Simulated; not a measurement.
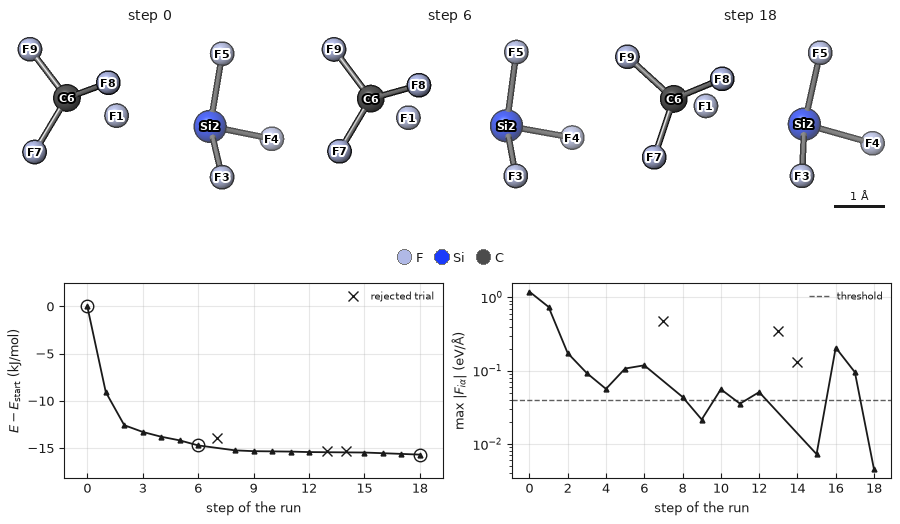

Frames of a constrained relaxation of SiCF7 (multiplicity 2), marked on the history of the run. Style: ball-and-stick. Shown at a tilt.

The reaction that was planned forms F1–C6 and breaks F1–Si2 (atoms numbered from 1 in input order).

Theory: UKS PBE0-D4/def2-SVP.

The input:
```yaml
crystal:
  periodic: [false, false, false]
  atoms:
    - {symbol: F, position_ang: [-0.602600, -0.203300, 0.220100]}
    - {symbol: Si, position_ang: [-0.517400, 0.521100, -1.733700]}
    - {symbol: F, position_ang: [0.605000, -0.573800, -1.933300]}
    - {symbol: F, position_ang: [-0.829800, 0.995500, -3.228200]}
    - {symbol: F, position_ang: [0.112200, 1.811200, -1.072500]}
    - {symbol: C, position_ang: [0.196700, -0.584100, 1.726000]}
    - {symbol: F, position_ang: [0.063400, -1.866300, 1.853000]}
    - {symbol: F, position_ang: [1.417600, -0.198100, 1.547100]}
    - {symbol: F, position_ang: [-0.444900, 0.097900, 2.621500]}
basis:
  gaussian: {orbitals: def2-SVP}
magnetization: {spin_polarized: true, initial_magnetization: 1}
hamiltonian: {xc: pbe0, dispersion: d4}
relax: {f_tol: 0.04, max_steps: 150, escape_saddle: false, constraints: [{distance: [0, 5]}, {distance: [0, 1]}]}
```

Command:
```bash
dft run in.yaml --threads 4 --pin off --events-out ev --progress --plain --max-ram 66560MiB --backend cpu
```

### Describe the path.

After 15 accepted moves (18 points after the start) the energy has fallen by 15.7 kJ/mol. The largest force component left free by the constraints goes from 1.2 to 0.0045 eV/Å. The line search rejected the trial steps at points 7, 13, 14 of the run, counted from 0. The forces were under the threshold at step 9 (counted from 0), but the run went on from there. The largest moves after the best rigid fit, 0.43 Å, are those of F1 and F8. By element the largest moves are F 0.43 Å, C 0.16 Å, Si 0.13 Å. Among the contacts that change: Si2–F3 1.581 → 1.626 Å, Si2–F5 1.580 → 1.621 Å, Si2–F4 1.599 → 1.624 Å, C6–F7 1.295 → 1.275 Å. Bond angles that change, for instance: F3–Si2–F5 109.6° → 105.6°. The run took of the order of 4 core-minutes on a shared host. From step 0 to 6: F8 moves most (0.31 Å), energy −14.7 kJ/mol. From step 6 to 18: F7 moves most (0.33 Å), energy −0.97 kJ/mol.

Hardware used: 4 threads of AMD EPYC 7R13. The machine was shared with other jobs. The program was a development build.
